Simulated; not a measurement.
## Run report: GeH₄SOF₂, molecular dynamics (part 1 of 3)

System: GeH₄SOF₂.
Method: RKS B3LYP/def2-SVP.

It belongs to a series of runs on one base structure; here: dynamics from the highest image of the converged band.

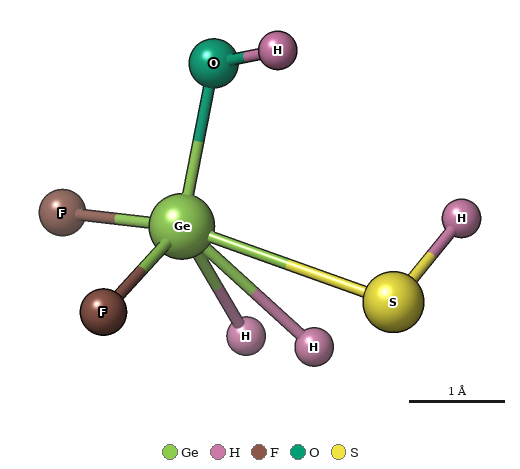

Fig. 1: The input geometry (ball-and-stick view, seen at a tilt). Sticks mark near contacts.

## Input
```yaml
crystal:
  periodic: [false, false, false]
  atoms:
    - { symbol: Ge, position_ang: [-0.015163, -0.274582, 0.061225] }
    - { symbol: H, position_ang: [0.370612, 0.065364, 1.780472] }
    - { symbol: F, position_ang: [1.312554, 0.256412, -0.911197] }
    - { symbol: F, position_ang: [-0.916919, 1.205435, 0.208549] }
    - { symbol: O, position_ang: [-1.300891, -1.269034, -0.613088] }
    - { symbol: H, position_ang: [-0.972691, -2.159125, -0.811276] }
    - { symbol: S, position_ang: [1.386218, -2.219097, 0.90169] }
    - { symbol: H, position_ang: [0.325057, -2.84475, 1.470496] }
    - { symbol: H, position_ang: [0.896124, -0.755022, 1.730227] }
basis:
  gaussian: { orbitals: def2-SVP }
hamiltonian:
  xc: b3lyp
md:
  timestep: 0.5
  n_steps: 200
  ensemble: nve
  temperature: 100.0
  initial_velocities: maxwell_boltzmann
  seed: 3757
```

Launched with:
```bash
dft run input.yaml --threads 4 --pin off --max-ram 5120MiB --backend cpu --events-out ev --progress --plain --runs-dir out
```

## What the program printed
```
Engine: dft, aarch64-unknown-linux-gnu
Functional definition: B3LYP
  parameter a0 = 0.2
  parameter ax = 0.72
  parameter ac = 0.81
  exchange = (1 - a0 - ax)*slater_x + ax*b88_x + a0*exact_x
  correlation = (1 - ac)*vwn_rpa_c + ac*lyp_c
1147 factors; integrals over basis functions are off by at most 4.8e-4 eV
mean field evaluation 1: about -74877.5513 eV, gradient 6.8e1 eV
mean field evaluation 2: about -74853.1990 eV, gradient 1.3e2 eV
mean field evaluation 4: about -74885.0134 eV, gradient 9.2e0 eV
mean field evaluation 8: about -74885.1841 eV, gradient 3.9e-1 eV
mean field evaluation 16: about -74885.1844 eV, gradient 8.9e-5 eV
mean field -74885.18440712 eV, -2751.9797679606 hartree, gradient 1.8e-5 eV, S^2 0.000000; 0 other end points of the search recorded, 0 dependent functions left out
the calculation of the forces begins
reference -74885.18462470 eV, -2751.9797759564 hartree; 39, 39 occupied and 73, 73 virtual orbitals, 1147 factors
md step     0: t =     0.00 fs  T =   100.0 K  F+E_penalty+E_count = -74885.18440712 eV  E_kin = 0.090482 eV  conserved = -74885.09392512 eV  (29 SCF iters)
these checks for a lower state are left out or cut short: starts, cluster_reference, orbital_swaps, neighbouring_geometries, increment
1147 factors; integrals over basis functions are off by at most 4.9e-4 eV
mean field -74885.18341776 eV, -2751.9797316022 hartree, gradient 1.1e-5 eV, S^2 0.000000; 0 other end points of the search recorded, 0 dependent functions left out
the calculation of the forces begins
reference -74885.18363553 eV, -2751.9797396052 hartree; 39, 39 occupied and 73, 73 virtual orbitals, 1147 factors
md step     1: t =     0.50 fs  T =    98.9 K  F+E_penalty+E_count = -74885.18341776 eV  E_kin = 0.089525 eV  conserved = -74885.09389295 eV  (31 SCF iters)
[... from here on the SCF iterations and repeated set-up lines of each step are left out, up to the last step ...]
md step     2: t =     1.00 fs  T =    96.3 K  F+E_penalty+E_count = -74885.18092906 eV  E_kin = 0.087111 eV  conserved = -74885.09381783 eV  (31 SCF iters)
md step     3: t =     1.50 fs  T =    93.2 K  F+E_penalty+E_count = -74885.17810253 eV  E_kin = 0.084372 eV  conserved = -74885.09373075 eV  (31 SCF iters)
md step     4: t =     2.00 fs  T =    91.3 K  F+E_penalty+E_count = -74885.17629622 eV  E_kin = 0.082633 eV  conserved = -74885.09366310 eV  (31 SCF iters)
md step     5: t =     2.50 fs  T =    91.7 K  F+E_penalty+E_count = -74885.17657274 eV  E_kin = 0.082938 eV  conserved = -74885.09363501 eV  (31 SCF iters)
md step     6: t =     3.00 fs  T =    94.7 K  F+E_penalty+E_count = -74885.17937421 eV  E_kin = 0.085724 eV  conserved = -74885.09365057 eV  (31 SCF iters)
md step     7: t =     3.50 fs  T =   100.3 K  F+E_penalty+E_count = -74885.18446202 eV  E_kin = 0.090766 eV  conserved = -74885.09369571 eV  (31 SCF iters)
md step     8: t =     4.00 fs  T =   107.7 K  F+E_penalty+E_count = -74885.19114729 eV  E_kin = 0.097406 eV  conserved = -74885.09374108 eV  (31 SCF iters)
md step     9: t =     4.50 fs  T =   116.0 K  F+E_penalty+E_count = -74885.19875039 eV  E_kin = 0.104997 eV  conserved = -74885.09375368 eV  (31 SCF iters)
md step    10: t =     5.00 fs  T =   125.3 K  F+E_penalty+E_count = -74885.20712017 eV  E_kin = 0.113410 eV  conserved = -74885.09371056 eV  (31 SCF iters)
md step    11: t =     5.50 fs  T =   136.3 K  F+E_penalty+E_count = -74885.21697931 eV  E_kin = 0.123365 eV  conserved = -74885.09361446 eV  (31 SCF iters)
md step    12: t =     6.00 fs  T =   150.7 K  F+E_penalty+E_count = -74885.22987584 eV  E_kin = 0.136378 eV  conserved = -74885.09349752 eV  (31 SCF iters)
md step    13: t =     6.50 fs  T =   170.5 K  F+E_penalty+E_count = -74885.24769857 eV  E_kin = 0.154292 eV  conserved = -74885.09340620 eV  (30 SCF iters)
md step    14: t =     7.00 fs  T =   197.4 K  F+E_penalty+E_count = -74885.27198216 eV  E_kin = 0.178605 eV  conserved = -74885.09337755 eV  (30 SCF iters)
md step    15: t =     7.50 fs  T =   232.0 K  F+E_penalty+E_count = -74885.30336742 eV  E_kin = 0.209944 eV  conserved = -74885.09342353 eV  (30 SCF iters)
md step    16: t =     8.00 fs  T =   274.0 K  F+E_penalty+E_count = -74885.34144164 eV  E_kin = 0.247901 eV  conserved = -74885.09354044 eV  (30 SCF iters)
md step    17: t =     8.50 fs  T =   321.7 K  F+E_penalty+E_count = -74885.38482952 eV  E_kin = 0.291095 eV  conserved = -74885.09373436 eV  (30 SCF iters)
md step    18: t =     9.00 fs  T =   372.6 K  F+E_penalty+E_count = -74885.43117140 eV  E_kin = 0.337135 eV  conserved = -74885.09403673 eV  (28 SCF iters)
md step    19: t =     9.50 fs  T =   422.5 K  F+E_penalty+E_count = -74885.47675919 eV  E_kin = 0.382271 eV  conserved = -74885.09448795 eV  (30 SCF iters)
md step    20: t =    10.00 fs  T =   465.3 K  F+E_penalty+E_count = -74885.51606666 eV  E_kin = 0.420982 eV  conserved = -74885.09508453 eV  (30 SCF iters)
md step    21: t =    10.50 fs  T =   493.2 K  F+E_penalty+E_count = -74885.54194950 eV  E_kin = 0.446249 eV  conserved = -74885.09570054 eV  (30 SCF iters)
md step    22: t =    11.00 fs  T =   499.0 K  F+E_penalty+E_count = -74885.54759345 eV  E_kin = 0.451546 eV  conserved = -74885.09604778 eV  (30 SCF iters)
md step    23: t =    11.50 fs  T =   480.7 K  F+E_penalty+E_count = -74885.53072538 eV  E_kin = 0.434977 eV  conserved = -74885.09574823 eV  (30 SCF iters)
md step    24: t =    12.00 fs  T =   446.6 K  F+E_penalty+E_count = -74885.49872457 eV  E_kin = 0.404092 eV  conserved = -74885.09463236 eV  (30 SCF iters)
md step    25: t =    12.50 fs  T =   417.0 K  F+E_penalty+E_count = -74885.47038101 eV  E_kin = 0.377289 eV  conserved = -74885.09309248 eV  (30 SCF iters)
md step    26: t =    13.00 fs  T =   417.2 K  F+E_penalty+E_count = -74885.46958685 eV  E_kin = 0.377533 eV  conserved = -74885.09205387 eV  (30 SCF iters)
md step    27: t =    13.50 fs  T =   463.8 K  F+E_penalty+E_count = -74885.51193762 eV  E_kin = 0.419651 eV  conserved = -74885.09228687 eV  (30 SCF iters)
md step    28: t =    14.00 fs  T =   552.9 K  F+E_penalty+E_count = -74885.59398086 eV  E_kin = 0.500310 eV  conserved = -74885.09367074 eV  (31 SCF iters)
md step    29: t =    14.50 fs  T =   662.8 K  F+E_penalty+E_count = -74885.69501640 eV  E_kin = 0.599691 eV  conserved = -74885.09532497 eV  (30 SCF iters)
md step    30: t =    15.00 fs  T =   766.1 K  F+E_penalty+E_count = -74885.78964373 eV  E_kin = 0.693218 eV  conserved = -74885.09642617 eV  (30 SCF iters)
md step    31: t =    15.50 fs  T =   843.5 K  F+E_penalty+E_count = -74885.85993318 eV  E_kin = 0.763206 eV  conserved = -74885.09672714 eV  (30 SCF iters)
md step    32: t =    16.00 fs  T =   887.7 K  F+E_penalty+E_count = -74885.89966357 eV  E_kin = 0.803226 eV  conserved = -74885.09643799 eV  (30 SCF iters)
md step    33: t =    16.50 fs  T =   901.7 K  F+E_penalty+E_count = -74885.91177948 eV  E_kin = 0.815900 eV  conserved = -74885.09587975 eV  (30 SCF iters)
md step    34: t =    17.00 fs  T =   893.6 K  F+E_penalty+E_count = -74885.90384501 eV  E_kin = 0.808569 eV  conserved = -74885.09527584 eV  (30 SCF iters)
md step    35: t =    17.50 fs  T =   873.0 K  F+E_penalty+E_count = -74885.88463916 eV  E_kin = 0.789913 eV  conserved = -74885.09472644 eV  (30 SCF iters)
md step    36: t =    18.00 fs  T =   849.0 K  F+E_penalty+E_count = -74885.86247110 eV  E_kin = 0.768209 eV  conserved = -74885.09426160 eV  (31 SCF iters)
md step    37: t =    18.50 fs  T =   829.6 K  F+E_penalty+E_count = -74885.84456495 eV  E_kin = 0.750679 eV  conserved = -74885.09388618 eV  (28 SCF iters)
md step    38: t =    19.00 fs  T =   821.4 K  F+E_penalty+E_count = -74885.83683954 eV  E_kin = 0.743232 eV  conserved = -74885.09360765 eV  (31 SCF iters)
md step    39: t =    19.50 fs  T =   829.2 K  F+E_penalty+E_count = -74885.84371760 eV  E_kin = 0.750281 eV  conserved = -74885.09343615 eV  (31 SCF iters)
md step    40: t =    20.00 fs  T =   856.0 K  F+E_penalty+E_count = -74885.86790829 eV  E_kin = 0.774524 eV  conserved = -74885.09338381 eV  (30 SCF iters)
md step    41: t =    20.50 fs  T =   902.7 K  F+E_penalty+E_count = -74885.91019744 eV  E_kin = 0.816738 eV  conserved = -74885.09345904 eV  (31 SCF iters)
md step    42: t =    21.00 fs  T =   967.8 K  F+E_penalty+E_count = -74885.96931256 eV  E_kin = 0.875647 eV  conserved = -74885.09366555 eV  (31 SCF iters)
md step    43: t =    21.50 fs  T =  1047.6 K  F+E_penalty+E_count = -74886.04189264 eV  E_kin = 0.947892 eV  conserved = -74885.09400074 eV  (31 SCF iters)
md step    44: t =    22.00 fs  T =  1136.3 K  F+E_penalty+E_count = -74886.12257062 eV  E_kin = 1.028113 eV  conserved = -74885.09445733 eV  (31 SCF iters)
md step    45: t =    22.50 fs  T =  1225.8 K  F+E_penalty+E_count = -74886.20414747 eV  E_kin = 1.109131 eV  conserved = -74885.09501680 eV  (30 SCF iters)
md step    46: t =    23.00 fs  T =  1306.7 K  F+E_penalty+E_count = -74886.27793091 eV  E_kin = 1.182297 eV  conserved = -74885.09563434 eV  (30 SCF iters)
md step    47: t =    23.50 fs  T =  1368.6 K  F+E_penalty+E_count = -74886.33452679 eV  E_kin = 1.238332 eV  conserved = -74885.09619473 eV  (30 SCF iters)
md step    48: t =    24.00 fs  T =  1402.7 K  F+E_penalty+E_count = -74886.36567494 eV  E_kin = 1.269198 eV  conserved = -74885.09647646 eV  (30 SCF iters)
md step    49: t =    24.50 fs  T =  1405.1 K  F+E_penalty+E_count = -74886.36756211 eV  E_kin = 1.271365 eV  conserved = -74885.09619746 eV  (30 SCF iters)
md step    50: t =    25.00 fs  T =  1381.0 K  F+E_penalty+E_count = -74886.34481073 eV  E_kin = 1.249598 eV  conserved = -74885.09521235 eV  (30 SCF iters)
md step    51: t =    25.50 fs  T =  1346.6 K  F+E_penalty+E_count = -74886.31224677 eV  E_kin = 1.218460 eV  conserved = -74885.09378703 eV  (30 SCF iters)
md step    52: t =    26.00 fs  T =  1324.2 K  F+E_penalty+E_count = -74886.29076146 eV  E_kin = 1.198132 eV  conserved = -74885.09262939 eV  (29 SCF iters)
md step    53: t =    26.50 fs  T =  1331.4 K  F+E_penalty+E_count = -74886.29709458 eV  E_kin = 1.204642 eV  conserved = -74885.09245226 eV  (30 SCF iters)
md step    54: t =    27.00 fs  T =  1370.9 K  F+E_penalty+E_count = -74886.33380738 eV  E_kin = 1.240443 eV  conserved = -74885.09336396 eV  (30 SCF iters)
md step    55: t =    27.50 fs  T =  1429.0 K  F+E_penalty+E_count = -74886.38771803 eV  E_kin = 1.292943 eV  conserved = -74885.09477477 eV  (30 SCF iters)
md step    56: t =    28.00 fs  T =  1483.4 K  F+E_penalty+E_count = -74886.43810018 eV  E_kin = 1.342176 eV  conserved = -74885.09592434 eV  (28 SCF iters)
md step    57: t =    28.50 fs  T =  1515.4 K  F+E_penalty+E_count = -74886.46757371 eV  E_kin = 1.371169 eV  conserved = -74885.09640455 eV  (30 SCF iters)
md step    58: t =    29.00 fs  T =  1516.4 K  F+E_penalty+E_count = -74886.46833523 eV  E_kin = 1.372095 eV  conserved = -74885.09624052 eV  (30 SCF iters)
md step    59: t =    29.50 fs  T =  1488.2 K  F+E_penalty+E_count = -74886.44221807 eV  E_kin = 1.346544 eV  conserved = -74885.09567446 eV  (30 SCF iters)
md step    60: t =    30.00 fs  T =  1439.4 K  F+E_penalty+E_count = -74886.39738413 eV  E_kin = 1.302431 eV  conserved = -74885.09495307 eV  (30 SCF iters)
md step    61: t =    30.50 fs  T =  1382.0 K  F+E_penalty+E_count = -74886.34466834 eV  E_kin = 1.250421 eV  conserved = -74885.09424766 eV  (30 SCF iters)
md step    62: t =    31.00 fs  T =  1327.6 K  F+E_penalty+E_count = -74886.29490980 eV  E_kin = 1.201253 eV  conserved = -74885.09365705 eV  (30 SCF iters)
md step    63: t =    31.50 fs  T =  1286.5 K  F+E_penalty+E_count = -74886.25732509 eV  E_kin = 1.164089 eV  conserved = -74885.09323655 eV  (31 SCF iters)
md step    64: t =    32.00 fs  T =  1266.0 K  F+E_penalty+E_count = -74886.23855103 eV  E_kin = 1.145536 eV  conserved = -74885.09301533 eV  (31 SCF iters)
md step    65: t =    32.50 fs  T =  1270.0 K  F+E_penalty+E_count = -74886.24211165 eV  E_kin = 1.149113 eV  conserved = -74885.09299843 eV  (31 SCF iters)
md step    66: t =    33.00 fs  T =  1298.8 K  F+E_penalty+E_count = -74886.26830936 eV  E_kin = 1.175151 eV  conserved = -74885.09315793 eV  (31 SCF iters)
md step    67: t =    33.50 fs  T =  1349.6 K  F+E_penalty+E_count = -74886.31463037 eV  E_kin = 1.221190 eV  conserved = -74885.09344078 eV  (31 SCF iters)
md step    68: t =    34.00 fs  T =  1417.7 K  F+E_penalty+E_count = -74886.37654932 eV  E_kin = 1.282753 eV  conserved = -74885.09379606 eV  (31 SCF iters)
md step    69: t =    34.50 fs  T =  1496.6 K  F+E_penalty+E_count = -74886.44834971 eV  E_kin = 1.354152 eV  conserved = -74885.09419798 eV  (31 SCF iters)
md step    70: t =    35.00 fs  T =  1579.2 K  F+E_penalty+E_count = -74886.52357024 eV  E_kin = 1.428912 eV  conserved = -74885.09465844 eV  (31 SCF iters)
md step    71: t =    35.50 fs  T =  1657.5 K  F+E_penalty+E_count = -74886.59495270 eV  E_kin = 1.499754 eV  conserved = -74885.09519917 eV  (32 SCF iters)
md step    72: t =    36.00 fs  T =  1722.4 K  F+E_penalty+E_count = -74886.65426650 eV  E_kin = 1.558464 eV  conserved = -74885.09580216 eV  (31 SCF iters)
md step    73: t =    36.50 fs  T =  1764.3 K  F+E_penalty+E_count = -74886.69275514 eV  E_kin = 1.596404 eV  conserved = -74885.09635107 eV  (30 SCF iters)
md step    74: t =    37.00 fs  T =  1775.4 K  F+E_penalty+E_count = -74886.70304839 eV  E_kin = 1.606452 eV  conserved = -74885.09659645 eV  (31 SCF iters)
md step    75: t =    37.50 fs  T =  1753.6 K  F+E_penalty+E_count = -74886.68292148 eV  E_kin = 1.586703 eV  conserved = -74885.09621818 eV  (28 SCF iters)
md step    76: t =    38.00 fs  T =  1707.3 K  F+E_penalty+E_count = -74886.63980907 eV  E_kin = 1.544761 eV  conserved = -74885.09504808 eV  (31 SCF iters)
md step    77: t =    38.50 fs  T =  1657.1 K  F+E_penalty+E_count = -74886.59272993 eV  E_kin = 1.499351 eV  conserved = -74885.09337903 eV  (31 SCF iters)
md step    78: t =    39.00 fs  T =  1630.6 K  F+E_penalty+E_count = -74886.56738867 eV  E_kin = 1.475361 eV  conserved = -74885.09202759 eV  (31 SCF iters)
md step    79: t =    39.50 fs  T =  1649.2 K  F+E_penalty+E_count = -74886.58406221 eV  E_kin = 1.492230 eV  conserved = -74885.09183223 eV  (30 SCF iters)
md step    80: t =    40.00 fs  T =  1716.0 K  F+E_penalty+E_count = -74886.64559325 eV  E_kin = 1.552668 eV  conserved = -74885.09292564 eV  (30 SCF iters)
md step    81: t =    40.50 fs  T =  1813.5 K  F+E_penalty+E_count = -74886.73549423 eV  E_kin = 1.640877 eV  conserved = -74885.09461680 eV  (31 SCF iters)
md step    82: t =    41.00 fs  T =  1913.9 K  F+E_penalty+E_count = -74886.82776691 eV  E_kin = 1.731738 eV  conserved = -74885.09602896 eV  (30 SCF iters)
md step    83: t =    41.50 fs  T =  1992.7 K  F+E_penalty+E_count = -74886.89976899 eV  E_kin = 1.803056 eV  conserved = -74885.09671328 eV  (30 SCF iters)
md step    84: t =    42.00 fs  T =  2036.5 K  F+E_penalty+E_count = -74886.93937867 eV  E_kin = 1.842671 eV  conserved = -74885.09670769 eV  (30 SCF iters)
md step    85: t =    42.50 fs  T =  2043.3 K  F+E_penalty+E_count = -74886.94508964 eV  E_kin = 1.848826 eV  conserved = -74885.09626404 eV  (30 SCF iters)
md step    86: t =    43.00 fs  T =  2019.2 K  F+E_penalty+E_count = -74886.92262519 eV  E_kin = 1.827009 eV  conserved = -74885.09561618 eV  (29 SCF iters)
md step    87: t =    43.50 fs  T =  1974.5 K  F+E_penalty+E_count = -74886.88145742 eV  E_kin = 1.786550 eV  conserved = -74885.09490701 eV  (30 SCF iters)
md step    88: t =    44.00 fs  T =  1921.1 K  F+E_penalty+E_count = -74886.83245862 eV  E_kin = 1.738239 eV  conserved = -74885.09421968 eV  (30 SCF iters)
md step    89: t =    44.50 fs  T =  1870.9 K  F+E_penalty+E_count = -74886.78644306 eV  E_kin = 1.692830 eV  conserved = -74885.09361261 eV  (31 SCF iters)
md step    90: t =    45.00 fs  T =  1834.6 K  F+E_penalty+E_count = -74886.75309036 eV  E_kin = 1.659950 eV  conserved = -74885.09314074 eV  (31 SCF iters)
```

Time and hardware: the B3LYP/def2-SVP dynamics run behind this (9 atoms in its input) needed 5 min (wall time) on 4 threads of Arm Neoverse V2, with a peak memory of 0.28 GiB. The host was shared, and the program was a development build.
